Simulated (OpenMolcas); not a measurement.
# NH2 (SMILES [NH2]) at 4 levels

We compute a comparison of 4 runs (UHF/pcseg-0, U-r2SCAN/pcseg-0, ROMP2/pcseg-0, ROCCSD(T)/pcseg-0) of NH2. 

The calculation is run with OpenMolcas 26.06.

### Step 1. The structure to begin with

NH2 has 3 atoms, charge 0, and is taken as a doublet. SMILES: `[NH2]`. The N1–H2 distance was set to 2.028 Å, away from the relaxed value. At this shape a bond of the SMILES string is far longer than usual.

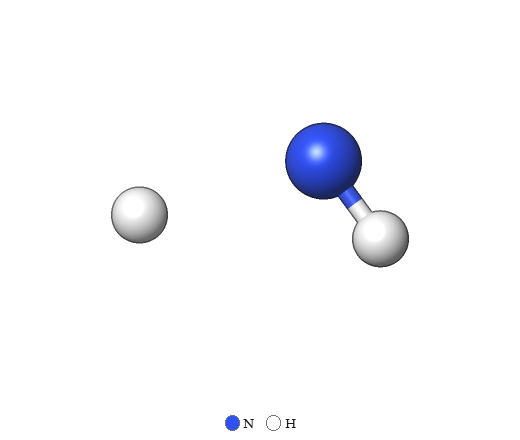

The structure, seen from a chosen angle (nitrogen blue, hydrogen white).

### Step 2. The energy at UHF/pcseg-0 (run 1)

job.inp

```
&gateway
baslib = $CurrDir
coord
3
angstrom
N        0.458784      -1.184706       0.128089
H        0.155580       0.820260       0.174790
H       -0.311156      -1.640536      -0.349571
basis = pcseg-0
group = NoSym
&seward
&scf
uhf
spin = 2
thresholds = 1e-10 1e-07 1e-07 1e-05
prorbitals = 1 1
```

The basis set pcseg-0 is read from a file made from the Basis Set Exchange's data (not shown).

On the command line:

```bash
$ export MOLCAS_MEM=1860
$ pymolcas job.inp > job.log
```

Standard output:

```text
--- Start Module: gateway ---
[...]
--- Stop Module: gateway /rc=_RC_ALL_IS_WELL_ ---
--- Start Module: seward ---
[...]
      Basis functions           13
--- Stop Module: seward /rc=_RC_ALL_IS_WELL_ ---
--- Start Module: scf ---
[...]
       Convergence after  21 Iterations
[...]
::    Total SCF energy                                -55.3035093425
[...]
      Total spin, S                                     0.8760199520
[...]
      Total electronic charge=    9.000000
      Total            charge=   -0.000000
[...]
      Dipole Moment (debye):
      Origin of the operator (angstrom)=    0.3913   -1.0872    0.1010
                   X= -1.4873E+00               Y= -8.3826E-01               Z= -9.1818E-01           Total=  1.9385E+00
      Quadrupole Moment (debye*angstrom):
[...]
--- Stop Module: scf /rc=_RC_ALL_IS_WELL_ ---
[...]
```

Wall time 1.5 s (1 thread of Arm Neoverse V2, shared host); peak memory 0.37 GiB.

### Step 3. The energy at U-r2SCAN/pcseg-0 (run 2)

job.input

```
&gateway
 baslib = $CurrDir
 coord
 3
 angstrom
 N        0.458784      -1.184706       0.128089
 H        0.155580       0.820260       0.174790
 H       -0.311156      -1.640536      -0.349571
 basis = pcseg-0
 group = NoSym

&seward
 gridinput
 Grid=UltraFine
 End of Grid

&scf
 uhf
 spin = 2
 ksdft = 2
 1.0 MGGA_X_R2SCAN
 1.0 MGGA_C_R2SCAN
 thresholds = 1e-10 1e-07 1e-07 1e-05
 prorbitals = 1 1
```

The basis set pcseg-0 is read from a file made from the Basis Set Exchange's data (not shown).

On the command line:

```bash
$ export MOLCAS_MEM=1860
$ pymolcas job.input > job.log
```

Standard output:

```text
--- Start Module: gateway ---
[...]
--- Stop Module: gateway /rc=_RC_ALL_IS_WELL_ ---
--- Start Module: seward ---
[...]
      Basis functions           13
--- Stop Module: seward /rc=_RC_ALL_IS_WELL_ ---
--- Start Module: scf ---
[...]
       Convergence after  18 Iterations
[...]
::    Total KS-DFT energy                             -55.5562718181
[...]
      Total spin, S                                     0.7753345056
[...]
      Total electronic charge=    9.000000
      Total            charge=   -0.000000
[...]
      Dipole Moment (debye):
      Origin of the operator (angstrom)=    0.3913   -1.0872    0.1010
                   X= -1.4587E+00               Y= -3.9621E-01               Z= -8.5474E-01           Total=  1.7365E+00
      Quadrupole Moment (debye*angstrom):
[...]
--- Stop Module: scf /rc=_RC_ALL_IS_WELL_ ---
[...]
```

It took 5.7 s on 1 thread of Arm Neoverse V2, shared host; peak memory 0.37 GiB.

Run 3 isn't shown in full; the table further down has it.

### Step 4. The energy at ROCCSD(T)/pcseg-0 (run 4)

job.inp

```
* H2N CCSD(T)

&GATEWAY
  BasLib=$CurrDir
  Coord
  3
  angstrom
  N        0.458784      -1.184706       0.128089
  H        0.155580       0.820260       0.174790
  H       -0.311156      -1.640536      -0.349571
  Basis=pcseg-0
  Group=NoSym

&SEWARD

&SCF
  UHF
  Spin=2
  Thresholds=1e-10 1e-07 1e-07 1e-05
  PrOrbitals=1 1

&RASSCF
  FileOrb=$Project.UnaOrb
  Spin=2
  Nactel=1 0 0
  Inactive=4
  Ras2=1
  OutOrbitals=Canonical
  OrbListing=Nothing

&MOTRA
  JobIph
  Frozen=1

&CCSDT
  CCT
  Triples=3
  Iterations=80
  Accuracy=1e-08
  Extrapolation=5 4
```

The basis set pcseg-0 is read from a file made from the Basis Set Exchange's data (not shown).

On the command line:

```bash
$ export MOLCAS_MEM=1860
$ pymolcas job.inp > job.log
```

Standard output:

```text
--- Start Module: gateway ---
[...]
--- Stop Module: gateway /rc=_RC_ALL_IS_WELL_ ---
[...]
      Basis functions           13
[...]
       Convergence after  21 Iterations
[...]
::    Total SCF energy                                -55.3035093425
[...]
      Total spin, S                                     0.8760199520
[...]
      Number of active orbitals                  1
[...]
      Spin quantum number                      0.5
[...]
      Active orbitals                            1
[...]
      Number of CSFs                             1
[...]
      Number of root(s) required                 1
[...]
      Convergence after 13 iterations
[...]
      printout of CI-coefficients larger than  0.05 for root  1
      energy=     -55.213206
      conf/sym  1     Coeff  Weight
             1  u   1.00000 1.00000
      Natural orbitals and occupation numbers for root  1
      sym 1:   1.000000
      ************************************************************************************************************************
      *                                                    Final results                                                     *
[...]
::    RASSCF root number  1 Total energy:    -55.21320631
[...]
      Total electronic charge=    9.000000
      Total            charge=   -0.000000
[...]
      Dipole Moment (debye):
      Origin of the operator (angstrom)=    0.3913   -1.0872    0.1010
                   X= -1.6368E+00               Y= -4.5582E-01               Z= -9.6028E-01           Total=  1.9517E+00
      Quadrupole Moment (debye*angstrom):
[...]
--- Start Module: motra ---
[...]
      *** WARNING: Default frozen orbitals is overwritten by user input.
      *** Default values:   1
[...]
--- Stop Module: motra /rc=_RC_ALL_IS_WELL_ ---
--- Start Module: ccsdt ---
[...]
      Convergence after                    31  Iterations
      Total energy (diff) :     -55.38129167      -0.00000000
[...]
 METHOD                       : CCSD+T(CCSD)+<T3(1)WT1>+<T3(1)UT2> = CCSD(T)
[...]
       CCSD     =       -55.3812916733192
[...]
--- Stop Module: ccsdt /rc=_RC_ALL_IS_WELL_ ---
[...]
```

Run time: 2.3 s. Hardware: 1 thread of Arm Neoverse V2, shared host; peak memory 0.37 GiB.

### Step 5. All runs side by side

```csv
run,level,integration grid,frozen core orbitals,energy (Eh),wall time
1,UHF/pcseg-0,–,–,-55.303509,1.5 s
2,U-r2SCAN/pcseg-0,UltraFine,–,-55.556272,5.7 s
3,ROMP2/pcseg-0,–,1,-55.337281,2.2 s
4,ROCCSD(T)/pcseg-0,–,1,-55.387402,2.3 s
```

### Step 6. Outcome

| quantity | value |
| --- | --- |
| run 4: total energy | -55.38740 Eh |
| run 4: (T) correction | -6.11 mEh |

**Reading.** Spin contamination of the reference: run 1 ⟨S²⟩ = 1.64, run 2 ⟨S²⟩ = 1.38. Where it is this large, the reference is a mixture of spin states, and values that rest on it are in doubt. All runs together took 12 s, the longest 5.7 s.
